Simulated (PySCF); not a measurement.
Run report: C₇H₇NS, spin–spin coupling calculation

C₇H₇NS, SMILES C=Nc1cccc(S)c1, computed with BLYP/def2-SVP indirect spin-spin coupling, non-relativistic, gas phase (PySCF 2.14.0).

The geometry comes from this level: GFN2-xTB. It belongs to a series of runs on one base structure; here: BLYP/def2-SVP; grid level 1. Figures and captions count atoms from 1; the log counts them from 0 in places.

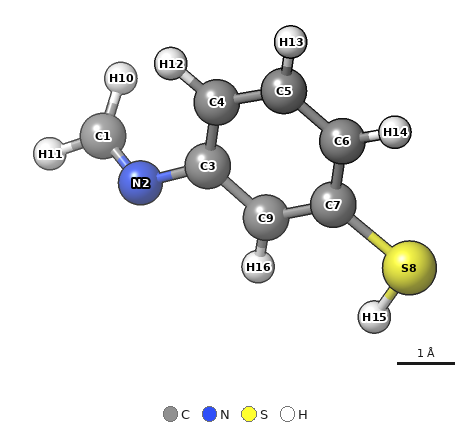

The structure (ball-and-stick view, seen at a tilt; atoms are numbered from 1 in the order of the input).

**The input**
```
{"job": {"kind": "j", "xc": "BLYP", "basis": "def2-SVP", "grid": 1}, "charge": 0, "multiplicity": 1}
C     -2.537179    -1.599713    -0.008026
N     -1.366290    -1.561048     0.439513
C     -0.513701    -0.486833     0.253291
C     -0.909532     0.831525     0.482518
C      0.010304     1.857215     0.362829
C      1.317252     1.592608     0.000500
C      1.713220     0.278300    -0.225666
S      3.394929    -0.020846    -0.684038
C      0.810530    -0.760621    -0.085835
H     -2.986981    -0.831251    -0.643515
H     -3.145584    -2.460739     0.229432
H     -1.927358     1.036067     0.780456
H     -0.295456     2.876190     0.548382
H      2.035397     2.391220    -0.101793
H      3.289645    -1.346999    -0.745499
H      1.103204    -1.786131    -0.254911
```

The first line tells a small driver script what to run in PySCF; the rest is the geometry in Å.

Launch command:
```bash
OMP_NUM_THREADS=1 python <driver script> task.json out
```

**Log**
```
final grid: 65000 points
cycle   1  E = -723.2815940509  dE =  1.254e+00  |g| = 5.254e-01  |ddm| = 5.734e+00
cycle   2  E = -723.1436409371  dE =  1.380e-01  |g| = 8.745e-01  |ddm| = 1.978e+00
cycle   3  E = -723.3492285818  dE = -2.056e-01  |g| = 2.382e-01  |ddm| = 1.348e+00
cycle   4  E = -723.3634889487  dE = -1.426e-02  |g| = 6.401e-02  |ddm| = 2.565e-01
cycle   5  E = -723.3640311720  dE = -5.422e-04  |g| = 3.964e-02  |ddm| = 1.203e-01
cycle   6  E = -723.3644717112  dE = -4.405e-04  |g| = 9.926e-03  |ddm| = 6.089e-02
cycle   7  E = -723.3644961012  dE = -2.439e-05  |g| = 4.650e-03  |ddm| = 1.862e-02
cycle   8  E = -723.3645022351  dE = -6.134e-06  |g| = 9.202e-04  |ddm| = 6.455e-03
cycle   9  E = -723.3645024685  dE = -2.335e-07  |g| = 2.180e-04  |ddm| = 1.463e-03
cycle  10  E = -723.3645024768  dE = -8.290e-09  |g| = 1.282e-04  |ddm| = 3.972e-04
cycle  11  E = -723.3645024811  dE = -4.222e-09  |g| = 5.988e-05  |ddm| = 2.492e-04
cycle  12  E = -723.3645024821  dE = -1.055e-09  |g| = 1.235e-05  |ddm| = 8.574e-05
cycle  13  E = -723.3645024821  dE = -3.092e-11  |g| = 6.666e-06  |ddm| = 2.089e-05
converged SCF energy = -723.3645024821

Indirect spin-spin couplings (Hz)
  i      j    bonds     total        FC       PSO       DSO        SD
  0 C    9 H    1    210.187   209.811    -0.423     0.799         -
  0 C   10 H    1    249.339   248.929    -0.324     0.733         -
  0 C   11 H    4     -0.747    -0.794    -0.147     0.194         -
  0 C   12 H    5      0.325     0.391     0.143    -0.210         -
  0 C   13 H    6     -1.044    -0.948     0.165    -0.261         -
  0 C   15 H    4     -0.970    -1.010     0.273    -0.233         -
  1 N    9 H    2      4.457     2.914     1.299     0.244         -
  1 N   10 H    2    -11.095   -12.576     1.282     0.199         -
  1 N   11 H    3     -1.712    -1.683    -0.012    -0.016         -
  1 N   13 H    5      0.159     0.093    -0.060     0.127         -
  1 N   15 H    3     -2.736    -2.742     0.102    -0.096         -
  2 C    9 H    3     11.115    11.240    -0.210     0.085         -
  2 C   10 H    3     16.841    17.164     0.197    -0.520         -
  2 C   11 H    2     -0.265     0.860    -0.990    -0.134         -
  2 C   12 H    3      8.574     8.794     0.188    -0.409         -
  2 C   13 H    4     -1.689    -1.601     0.260    -0.348         -
  2 C   14 H    4      0.752     0.746     0.087    -0.081         -
  2 C   15 H    2     -2.098    -1.032    -0.965    -0.101         -
  3 C    9 H    4     -0.796    -0.906    -0.132     0.242         -
  3 C   10 H    4     -1.826    -1.755     0.230    -0.301         -
  3 C   11 H    1    224.146   222.852     0.235     1.059         -
  3 C   12 H    2      0.845     2.005    -0.870    -0.290         -
  3 C   13 H    3      7.978     8.239     0.199    -0.461         -
  3 C   14 H    5     -0.357    -0.247     0.109    -0.218         -
  3 C   15 H    3      4.970     5.158     0.268    -0.456         -
  4 C   10 H    5      0.288     0.379     0.183    -0.273         -
  4 C   11 H    2     -0.311     0.866    -0.886    -0.291         -
  4 C   12 H    1    225.048   223.972     0.124     0.951         -
  4 C   13 H    2     -0.474     0.708    -0.886    -0.296         -
  4 C   14 H    4      1.576     1.728     0.164    -0.316         -
  4 C   15 H    4     -0.840    -0.758     0.328    -0.409         -
  5 C   10 H    6     -0.436    -0.334     0.142    -0.244         -
  5 C   11 H    3      8.292     8.558     0.193    -0.459         -
  5 C   12 H    2      0.690     1.859    -0.883    -0.286         -
  5 C   13 H    1    226.756   225.397     0.300     1.058         -
  5 C   14 H    3      9.396     9.842     0.029    -0.475         -
  5 C   15 H    3      5.864     6.087     0.232    -0.456         -
  6 C   10 H    5      0.418     0.486     0.160    -0.228         -
  6 C   11 H    4     -1.415    -1.368     0.304    -0.352         -
  6 C   12 H    3     10.089    10.290     0.213    -0.414         -
  6 C   13 H    2     -1.924    -0.935    -0.858    -0.131         -
  6 C   14 H    2     -2.449    -2.242    -0.267     0.060         -
  6 C   15 H    2     -2.452    -1.433    -0.888    -0.132         -
  7 S   12 H    4      0.486     0.463     0.103    -0.080         -
  7 S   13 H    3      1.848     1.805     0.018     0.025         -
  7 S   14 H    1     25.346    21.478     3.777     0.092         -
  7 S   15 H    3      0.443     0.607    -0.171     0.006         -
  8 C    9 H    4     -0.790    -0.813     0.205    -0.182         -
  8 C   10 H    4     -1.560    -1.526     0.252    -0.286         -
  8 C   11 H    3      5.049     5.248     0.256    -0.456         -
  8 C   12 H    4     -1.891    -1.756     0.267    -0.402         -
  8 C   13 H    3      6.266     6.480     0.242    -0.456         -
  8 C   14 H    3      5.618     5.690    -0.438     0.367         -
  8 C   15 H    1    227.096   225.769     0.169     1.157         -
  9 H   10 H    2     12.052    12.904     2.422    -3.275         -
  9 H   11 H    5      0.517    -0.054    -1.071     1.642         -
  9 H   13 H    7     -0.169     0.077     0.501    -0.747         -
 10 H   12 H    6     -0.307    -0.002     0.657    -0.962         -
 10 H   13 H    7     -0.192     0.135     0.654    -0.981         -
 11 H   12 H    3      4.927     5.099     0.095    -0.267         -
 11 H   13 H    4      0.220     0.793     1.162    -1.734         -
 11 H   14 H    6     -0.290     0.079     0.677    -1.047         -
 11 H   15 H    4      1.019     1.619     1.259    -1.858         -
 12 H   13 H    3      5.154     5.279     0.145    -0.270         -
 12 H   14 H    5     -0.462     0.131     0.770    -1.363         -
 12 H   15 H    5     -0.332     0.265     1.209    -1.806         -
 13 H   14 H    4     -0.891     0.510     0.814    -2.214         -
 13 H   15 H    4      0.942     1.616     1.208    -1.882         -
 14 H   15 H    4      1.098    -0.357    -1.457     2.913         -
```

**Results in brief**

```csv
quantity,value
outcome,converged
total energy,−723.364502 hartree
HOMO,−4.98 eV
LUMO,−1.84 eV
dipole moment,1.43 D
hardware,"1 CPU thread, shared host"
wall time,58 s
peak memory,1 GiB
```

Settings chosen away from the usual ones: BLYP/def2-SVP; grid level 1.
